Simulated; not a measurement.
## Molecular dynamics of C3H6N2S (part 1 of 2)

The run: molecular dynamics of C3H6N2S. Method and program: UKS PBE0/STO-3G.

It belongs to a series of runs on one base structure; here: dynamics from the start. Figures and captions count atoms from 1; the log counts them from 0 in places.

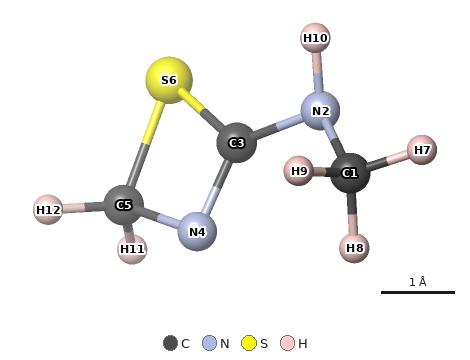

Figure 1. The starting structure (ball-and-stick view, seen at a tilt; atoms are numbered from 1 in the order of the input).

## Input
```yaml
crystal:
  periodic: [false, false, false]
  atoms:
    - { symbol: C, position_ang: [0.850731, -0.974115, 1.55254] }
    - { symbol: "N", position_ang: [1.245748, -0.084779, 0.425143] }
    - { symbol: C, position_ang: [0.168568, 0.335992, -0.398024] }
    - { symbol: "N", position_ang: [-1.053727, -0.214054, -0.477876] }
    - { symbol: C, position_ang: [-1.445603, 0.708816, -1.647721] }
    - { symbol: S, position_ang: [0.185297, 1.57221, -1.672291] }
    - { symbol: H, position_ang: [1.760628, -1.386346, 2.015425] }
    - { symbol: H, position_ang: [0.245377, -1.794457, 1.139186] }
    - { symbol: H, position_ang: [0.253136, -0.455188, 2.324477] }
    - { symbol: H, position_ang: [1.83, 0.720718, 0.749881] }
    - { symbol: H, position_ang: [-1.664685, 0.15035, -2.57476] }
    - { symbol: H, position_ang: [-2.298369, 1.365854, -1.401979] }
magnetization:
  spin_polarized: true
basis:
  gaussian: { orbitals: STO-3G }
hamiltonian:
  xc: pbe0
md:
  timestep: 0.5
  n_steps: 130
  ensemble: nvt_langevin
  temperature: 500.0
  initial_velocities: maxwell_boltzmann
  seed: 780941
  friction: 0.05
```

Hardware: 1 thread of Arm Neoverse V1, 24 GiB of memory available, shared host.

Run as:
```bash
dft run input.yaml --threads 1 --pin off --max-ram 2048MiB --backend cpu --events-out ev --progress --plain --runs-dir out
```

## The program's output
```
Engine: dft, aarch64-unknown-linux-gnu
Functional definition: PBE0
  parameter a = 0.25
  parameter kappa = 0.804
  parameter beta = 0.06672455060314922
  exchange = (1 - a)*pbe_x(kappa = kappa, mu = beta*pi^2/3) + a*exact_x
  correlation = pbe_c(beta = beta)
598 factors; integrals over basis functions are off by at most 1.5e-5 eV
mean field evaluation 1: about -16812.3159 eV, gradient 2.3e1 eV
mean field evaluation 2: about -16804.3616 eV, gradient 4.4e1 eV
mean field evaluation 4: about -16815.5627 eV, gradient 1.1e0 eV
mean field evaluation 8: about -16815.5189 eV, gradient 1.7e-2 eV
mean field -16815.51893753 eV, -617.9589229861 hartree, gradient 1.8e-5 eV, S^2 0.000000; 0 other end points of the search recorded, 0 dependent functions left out
the calculation of the forces begins
reference -16815.51895662 eV, -617.9589236878 hartree; 27, 27 occupied and 13, 13 virtual orbitals, 598 factors
md step     0: t =     0.00 fs  T =   458.3 K  F+E_penalty+E_count = -16815.51893753 eV  E_kin = 0.710930 eV  (27 SCF iters)
these checks for a lower state are left out or cut short: starts, cluster_reference, orbital_swaps, neighbouring_geometries, increment
598 factors; integrals over basis functions are off by at most 1.4e-5 eV
mean field evaluation 16: about -16815.5520 eV, gradient 2.3e-3 eV
mean field -16815.50099093 eV, -617.9582634607 hartree, gradient 1.2e-5 eV, S^2 0.000000; 0 other end points of the search recorded, 0 dependent functions left out
the calculation of the forces begins
reference -16815.50101004 eV, -617.9582641631 hartree; 27, 27 occupied and 13, 13 virtual orbitals, 598 factors
md step     1: t =     0.50 fs  T =   472.2 K  F+E_penalty+E_count = -16815.50099093 eV  E_kin = 0.732421 eV  (32 SCF iters)
[... from here on the SCF iterations and repeated set-up lines of each step are left out, up to the last step ...]
md step     2: t =     1.00 fs  T =   474.7 K  F+E_penalty+E_count = -16815.45282532 eV  E_kin = 0.736388 eV  (31 SCF iters)
md step     3: t =     1.50 fs  T =   393.5 K  F+E_penalty+E_count = -16815.39249831 eV  E_kin = 0.610421 eV  (32 SCF iters)
md step     4: t =     2.00 fs  T =   387.2 K  F+E_penalty+E_count = -16815.33333028 eV  E_kin = 0.600539 eV  (32 SCF iters)
md step     5: t =     2.50 fs  T =   346.8 K  F+E_penalty+E_count = -16815.27974537 eV  E_kin = 0.537950 eV  (32 SCF iters)
md step     6: t =     3.00 fs  T =   328.5 K  F+E_penalty+E_count = -16815.24100788 eV  E_kin = 0.509546 eV  (32 SCF iters)
md step     7: t =     3.50 fs  T =   325.8 K  F+E_penalty+E_count = -16815.20999556 eV  E_kin = 0.505431 eV  (32 SCF iters)
md step     8: t =     4.00 fs  T =   272.7 K  F+E_penalty+E_count = -16815.17872777 eV  E_kin = 0.422987 eV  (32 SCF iters)
md step     9: t =     4.50 fs  T =   204.1 K  F+E_penalty+E_count = -16815.14424572 eV  E_kin = 0.316657 eV  (32 SCF iters)
md step    10: t =     5.00 fs  T =   171.8 K  F+E_penalty+E_count = -16815.10817171 eV  E_kin = 0.266471 eV  (32 SCF iters)
md step    11: t =     5.50 fs  T =   170.9 K  F+E_penalty+E_count = -16815.08056744 eV  E_kin = 0.265047 eV  (32 SCF iters)
md step    12: t =     6.00 fs  T =   171.3 K  F+E_penalty+E_count = -16815.06132671 eV  E_kin = 0.265704 eV  (32 SCF iters)
md step    13: t =     6.50 fs  T =   169.0 K  F+E_penalty+E_count = -16815.05663838 eV  E_kin = 0.262175 eV  (32 SCF iters)
md step    14: t =     7.00 fs  T =   172.4 K  F+E_penalty+E_count = -16815.07212898 eV  E_kin = 0.267483 eV  (32 SCF iters)
md step    15: t =     7.50 fs  T =   242.4 K  F+E_penalty+E_count = -16815.10326957 eV  E_kin = 0.376009 eV  (32 SCF iters)
md step    16: t =     8.00 fs  T =   251.4 K  F+E_penalty+E_count = -16815.14285955 eV  E_kin = 0.389962 eV  (32 SCF iters)
md step    17: t =     8.50 fs  T =   231.6 K  F+E_penalty+E_count = -16815.18211546 eV  E_kin = 0.359202 eV  (28 SCF iters)
md step    18: t =     9.00 fs  T =   270.2 K  F+E_penalty+E_count = -16815.21868332 eV  E_kin = 0.419111 eV  (32 SCF iters)
md step    19: t =     9.50 fs  T =   286.9 K  F+E_penalty+E_count = -16815.24448619 eV  E_kin = 0.444971 eV  (32 SCF iters)
md step    20: t =    10.00 fs  T =   376.2 K  F+E_penalty+E_count = -16815.25861919 eV  E_kin = 0.583602 eV  (32 SCF iters)
md step    21: t =    10.50 fs  T =   424.8 K  F+E_penalty+E_count = -16815.25327302 eV  E_kin = 0.658952 eV  (32 SCF iters)
md step    22: t =    11.00 fs  T =   371.6 K  F+E_penalty+E_count = -16815.22737520 eV  E_kin = 0.576439 eV  (32 SCF iters)
md step    23: t =    11.50 fs  T =   344.0 K  F+E_penalty+E_count = -16815.18173386 eV  E_kin = 0.533535 eV  (32 SCF iters)
md step    24: t =    12.00 fs  T =   294.4 K  F+E_penalty+E_count = -16815.12562173 eV  E_kin = 0.456651 eV  (32 SCF iters)
md step    25: t =    12.50 fs  T =   300.9 K  F+E_penalty+E_count = -16815.07214229 eV  E_kin = 0.466801 eV  (32 SCF iters)
md step    26: t =    13.00 fs  T =   261.8 K  F+E_penalty+E_count = -16815.03343800 eV  E_kin = 0.406089 eV  (32 SCF iters)
md step    27: t =    13.50 fs  T =   250.6 K  F+E_penalty+E_count = -16815.02724606 eV  E_kin = 0.388747 eV  (26 SCF iters)
md step    28: t =    14.00 fs  T =   264.0 K  F+E_penalty+E_count = -16815.05553782 eV  E_kin = 0.409530 eV  (26 SCF iters)
md step    29: t =    14.50 fs  T =   288.3 K  F+E_penalty+E_count = -16815.09860464 eV  E_kin = 0.447162 eV  (32 SCF iters)
md step    30: t =    15.00 fs  T =   306.2 K  F+E_penalty+E_count = -16815.13869680 eV  E_kin = 0.474935 eV  (32 SCF iters)
md step    31: t =    15.50 fs  T =   271.6 K  F+E_penalty+E_count = -16815.16222431 eV  E_kin = 0.421318 eV  (32 SCF iters)
md step    32: t =    16.00 fs  T =   283.7 K  F+E_penalty+E_count = -16815.16470214 eV  E_kin = 0.440110 eV  (32 SCF iters)
md step    33: t =    16.50 fs  T =   280.5 K  F+E_penalty+E_count = -16815.14572630 eV  E_kin = 0.435151 eV  (32 SCF iters)
md step    34: t =    17.00 fs  T =   286.7 K  F+E_penalty+E_count = -16815.11977343 eV  E_kin = 0.444764 eV  (32 SCF iters)
md step    35: t =    17.50 fs  T =   237.0 K  F+E_penalty+E_count = -16815.10281116 eV  E_kin = 0.367681 eV  (28 SCF iters)
md step    36: t =    18.00 fs  T =   273.3 K  F+E_penalty+E_count = -16815.11958707 eV  E_kin = 0.423934 eV  (32 SCF iters)
md step    37: t =    18.50 fs  T =   289.8 K  F+E_penalty+E_count = -16815.16652179 eV  E_kin = 0.449463 eV  (32 SCF iters)
md step    38: t =    19.00 fs  T =   345.3 K  F+E_penalty+E_count = -16815.22028650 eV  E_kin = 0.535672 eV  (32 SCF iters)
md step    39: t =    19.50 fs  T =   352.0 K  F+E_penalty+E_count = -16815.25194839 eV  E_kin = 0.546066 eV  (32 SCF iters)
md step    40: t =    20.00 fs  T =   382.3 K  F+E_penalty+E_count = -16815.25500098 eV  E_kin = 0.593032 eV  (32 SCF iters)
md step    41: t =    20.50 fs  T =   384.4 K  F+E_penalty+E_count = -16815.24662188 eV  E_kin = 0.596296 eV  (32 SCF iters)
md step    42: t =    21.00 fs  T =   380.9 K  F+E_penalty+E_count = -16815.22764828 eV  E_kin = 0.590793 eV  (32 SCF iters)
md step    43: t =    21.50 fs  T =   363.9 K  F+E_penalty+E_count = -16815.19475888 eV  E_kin = 0.564525 eV  (32 SCF iters)
md step    44: t =    22.00 fs  T =   377.3 K  F+E_penalty+E_count = -16815.16246400 eV  E_kin = 0.585247 eV  (33 SCF iters)
md step    45: t =    22.50 fs  T =   310.0 K  F+E_penalty+E_count = -16815.14437075 eV  E_kin = 0.480901 eV  (32 SCF iters)
md step    46: t =    23.00 fs  T =   325.1 K  F+E_penalty+E_count = -16815.14452828 eV  E_kin = 0.504235 eV  (33 SCF iters)
md step    47: t =    23.50 fs  T =   351.3 K  F+E_penalty+E_count = -16815.15629413 eV  E_kin = 0.544880 eV  (32 SCF iters)
md step    48: t =    24.00 fs  T =   367.1 K  F+E_penalty+E_count = -16815.16071302 eV  E_kin = 0.569456 eV  (32 SCF iters)
md step    49: t =    24.50 fs  T =   379.4 K  F+E_penalty+E_count = -16815.14399307 eV  E_kin = 0.588503 eV  (32 SCF iters)
md step    50: t =    25.00 fs  T =   354.3 K  F+E_penalty+E_count = -16815.10340210 eV  E_kin = 0.549552 eV  (32 SCF iters)
md step    51: t =    25.50 fs  T =   306.4 K  F+E_penalty+E_count = -16815.03968551 eV  E_kin = 0.475236 eV  (32 SCF iters)
md step    52: t =    26.00 fs  T =   258.8 K  F+E_penalty+E_count = -16814.97320044 eV  E_kin = 0.401362 eV  (32 SCF iters)
md step    53: t =    26.50 fs  T =   238.6 K  F+E_penalty+E_count = -16814.92879316 eV  E_kin = 0.370105 eV  (28 SCF iters)
md step    54: t =    27.00 fs  T =   212.8 K  F+E_penalty+E_count = -16814.91709456 eV  E_kin = 0.330099 eV  (32 SCF iters)
md step    55: t =    27.50 fs  T =   235.5 K  F+E_penalty+E_count = -16814.92978773 eV  E_kin = 0.365282 eV  (32 SCF iters)
md step    56: t =    28.00 fs  T =   210.6 K  F+E_penalty+E_count = -16814.94631111 eV  E_kin = 0.326641 eV  (32 SCF iters)
md step    57: t =    28.50 fs  T =   280.7 K  F+E_penalty+E_count = -16814.96009924 eV  E_kin = 0.435391 eV  (32 SCF iters)
md step    58: t =    29.00 fs  T =   273.9 K  F+E_penalty+E_count = -16814.97858334 eV  E_kin = 0.424897 eV  (32 SCF iters)
md step    59: t =    29.50 fs  T =   276.4 K  F+E_penalty+E_count = -16814.99623414 eV  E_kin = 0.428667 eV  (32 SCF iters)
md step    60: t =    30.00 fs  T =   276.6 K  F+E_penalty+E_count = -16815.00331188 eV  E_kin = 0.429093 eV  (32 SCF iters)
md step    61: t =    30.50 fs  T =   301.6 K  F+E_penalty+E_count = -16815.01910434 eV  E_kin = 0.467819 eV  (31 SCF iters)
md step    62: t =    31.00 fs  T =   353.4 K  F+E_penalty+E_count = -16815.05746290 eV  E_kin = 0.548138 eV  (31 SCF iters)
md step    63: t =    31.50 fs  T =   433.2 K  F+E_penalty+E_count = -16815.11391766 eV  E_kin = 0.671877 eV  (32 SCF iters)
md step    64: t =    32.00 fs  T =   535.7 K  F+E_penalty+E_count = -16815.17267014 eV  E_kin = 0.830948 eV  (32 SCF iters)
md step    65: t =    32.50 fs  T =   579.7 K  F+E_penalty+E_count = -16815.20328162 eV  E_kin = 0.899130 eV  (32 SCF iters)
md step    66: t =    33.00 fs  T =   547.8 K  F+E_penalty+E_count = -16815.19677538 eV  E_kin = 0.849708 eV  (31 SCF iters)
md step    67: t =    33.50 fs  T =   531.0 K  F+E_penalty+E_count = -16815.17226884 eV  E_kin = 0.823708 eV  (32 SCF iters)
md step    68: t =    34.00 fs  T =   523.9 K  F+E_penalty+E_count = -16815.15352918 eV  E_kin = 0.812693 eV  (32 SCF iters)
md step    69: t =    34.50 fs  T =   518.9 K  F+E_penalty+E_count = -16815.13503219 eV  E_kin = 0.804944 eV  (31 SCF iters)
md step    70: t =    35.00 fs  T =   525.2 K  F+E_penalty+E_count = -16815.09907287 eV  E_kin = 0.814682 eV  (31 SCF iters)
md step    71: t =    35.50 fs  T =   451.1 K  F+E_penalty+E_count = -16815.06427004 eV  E_kin = 0.699643 eV  (28 SCF iters)
md step    72: t =    36.00 fs  T =   482.2 K  F+E_penalty+E_count = -16815.03996120 eV  E_kin = 0.747981 eV  (32 SCF iters)
md step    73: t =    36.50 fs  T =   423.8 K  F+E_penalty+E_count = -16815.01679678 eV  E_kin = 0.657413 eV  (32 SCF iters)
md step    74: t =    37.00 fs  T =   410.7 K  F+E_penalty+E_count = -16815.00373935 eV  E_kin = 0.637083 eV  (32 SCF iters)
md step    75: t =    37.50 fs  T =   377.2 K  F+E_penalty+E_count = -16814.99849403 eV  E_kin = 0.585029 eV  (32 SCF iters)
md step    76: t =    38.00 fs  T =   370.1 K  F+E_penalty+E_count = -16814.99210691 eV  E_kin = 0.574099 eV  (32 SCF iters)
md step    77: t =    38.50 fs  T =   405.0 K  F+E_penalty+E_count = -16814.98557506 eV  E_kin = 0.628221 eV  (32 SCF iters)
md step    78: t =    39.00 fs  T =   417.1 K  F+E_penalty+E_count = -16814.97057793 eV  E_kin = 0.646923 eV  (32 SCF iters)
md step    79: t =    39.50 fs  T =   445.2 K  F+E_penalty+E_count = -16814.95692557 eV  E_kin = 0.690575 eV  (32 SCF iters)
md step    80: t =    40.00 fs  T =   517.5 K  F+E_penalty+E_count = -16814.96695426 eV  E_kin = 0.802629 eV  (31 SCF iters)
md step    81: t =    40.50 fs  T =   505.1 K  F+E_penalty+E_count = -16814.99800193 eV  E_kin = 0.783478 eV  (31 SCF iters)
md step    82: t =    41.00 fs  T =   539.4 K  F+E_penalty+E_count = -16815.05985717 eV  E_kin = 0.836629 eV  (32 SCF iters)
md step    83: t =    41.50 fs  T =   515.7 K  F+E_penalty+E_count = -16815.12482014 eV  E_kin = 0.799869 eV  (32 SCF iters)
md step    84: t =    42.00 fs  T =   576.9 K  F+E_penalty+E_count = -16815.16074796 eV  E_kin = 0.894819 eV  (32 SCF iters)
md step    85: t =    42.50 fs  T =   625.3 K  F+E_penalty+E_count = -16815.16681638 eV  E_kin = 0.969865 eV  (32 SCF iters)
md step    86: t =    43.00 fs  T =   666.2 K  F+E_penalty+E_count = -16815.14362601 eV  E_kin = 1.033332 eV  (31 SCF iters)
md step    87: t =    43.50 fs  T =   595.2 K  F+E_penalty+E_count = -16815.09457170 eV  E_kin = 0.923259 eV  (32 SCF iters)
md step    88: t =    44.00 fs  T =   489.4 K  F+E_penalty+E_count = -16815.03175615 eV  E_kin = 0.759062 eV  (32 SCF iters)
md step    89: t =    44.50 fs  T =   452.4 K  F+E_penalty+E_count = -16814.97933426 eV  E_kin = 0.701730 eV  (28 SCF iters)
md step    90: t =    45.00 fs  T =   397.3 K  F+E_penalty+E_count = -16814.94428331 eV  E_kin = 0.616208 eV  (31 SCF iters)
md step    91: t =    45.50 fs  T =   387.7 K  F+E_penalty+E_count = -16814.92713590 eV  E_kin = 0.601378 eV  (32 SCF iters)
md step    92: t =    46.00 fs  T =   397.8 K  F+E_penalty+E_count = -16814.91972744 eV  E_kin = 0.617028 eV  (33 SCF iters)
md step    93: t =    46.50 fs  T =   474.5 K  F+E_penalty+E_count = -16814.91422255 eV  E_kin = 0.736053 eV  (32 SCF iters)
md step    94: t =    47.00 fs  T =   439.9 K  F+E_penalty+E_count = -16814.91051630 eV  E_kin = 0.682310 eV  (32 SCF iters)
md step    95: t =    47.50 fs  T =   400.1 K  F+E_penalty+E_count = -16814.91082324 eV  E_kin = 0.620568 eV  (32 SCF iters)
md step    96: t =    48.00 fs  T =   444.6 K  F+E_penalty+E_count = -16814.91851139 eV  E_kin = 0.689588 eV  (32 SCF iters)
md step    97: t =    48.50 fs  T =   475.3 K  F+E_penalty+E_count = -16814.92568121 eV  E_kin = 0.737203 eV  (32 SCF iters)
md step    98: t =    49.00 fs  T =   520.1 K  F+E_penalty+E_count = -16814.91957516 eV  E_kin = 0.806756 eV  (33 SCF iters)
md step    99: t =    49.50 fs  T =   472.7 K  F+E_penalty+E_count = -16814.89856088 eV  E_kin = 0.733248 eV  (32 SCF iters)
md step   100: t =    50.00 fs  T =   465.2 K  F+E_penalty+E_count = -16814.86123624 eV  E_kin = 0.721569 eV  (32 SCF iters)
md step   101: t =    50.50 fs  T =   455.6 K  F+E_penalty+E_count = -16814.82537465 eV  E_kin = 0.706768 eV  (32 SCF iters)
md step   102: t =    51.00 fs  T =   433.3 K  F+E_penalty+E_count = -16814.81998754 eV  E_kin = 0.672025 eV  (32 SCF iters)
md step   103: t =    51.50 fs  T =   483.5 K  F+E_penalty+E_count = -16814.84895653 eV  E_kin = 0.750012 eV  (32 SCF iters)
md step   104: t =    52.00 fs  T =   497.3 K  F+E_penalty+E_count = -16814.89426160 eV  E_kin = 0.771345 eV  (32 SCF iters)
md step   105: t =    52.50 fs  T =   562.0 K  F+E_penalty+E_count = -16814.94443262 eV  E_kin = 0.871738 eV  (33 SCF iters)
md step   106: t =    53.00 fs  T =   615.4 K  F+E_penalty+E_count = -16814.98953289 eV  E_kin = 0.954589 eV  (32 SCF iters)
md step   107: t =    53.50 fs  T =   649.2 K  F+E_penalty+E_count = -16815.00780505 eV  E_kin = 1.006910 eV  (29 SCF iters)
md step   108: t =    54.00 fs  T =   628.8 K  F+E_penalty+E_count = -16814.99347960 eV  E_kin = 0.975273 eV  (33 SCF iters)
md step   109: t =    54.50 fs  T =   615.9 K  F+E_penalty+E_count = -16814.95747760 eV  E_kin = 0.955394 eV  (32 SCF iters)
md step   110: t =    55.00 fs  T =   565.6 K  F+E_penalty+E_count = -16814.91238868 eV  E_kin = 0.877287 eV  (32 SCF iters)
md step   111: t =    55.50 fs  T =   572.4 K  F+E_penalty+E_count = -16814.87239628 eV  E_kin = 0.887850 eV  (31 SCF iters)
```

The PBE0/STO-3G dynamics run behind this (12 atoms in its input) took 9.4 min of wall time on one thread of Arm Neoverse V1. The machine was shared, and the program was a development build.
